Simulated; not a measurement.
# Structure of YSb

YSb in the hexagonal space group P6₃/mmc, with a = 5.215 Å and c = 6.044 Å. The picture shows the structure after relaxing cell and atoms with PBEsol.

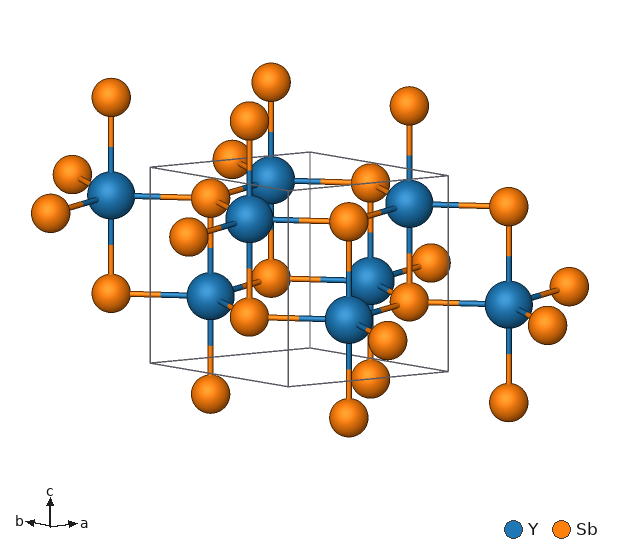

Thin lines mark the conventional cell. Atoms beyond the cell are drawn where they complete the neighbours of those inside.

Around each Y lie five Sb, at the corners of a trigonal bipyramid, 3.01–3.02 Å away. The YSb₅ trigonal bipyramids share edges and corners with one another. Each Sb is bound to five Y. The bonds link all atoms into one three-dimensional net.

The conventional cell holds 2 formula units in 142.4 Å³, which makes a density of 4.91 g/cm³. This arrangement was built for the calculation; it isn't taken from a measured crystal.

Measured cost: 9.7 s on 4 threads of Intel Xeon 6975P-C (Granite Rapids), shared host (cell relaxation, PBEsol, YSb, 4 atoms, k-mesh 10×10×6, cutoff 420 eV).
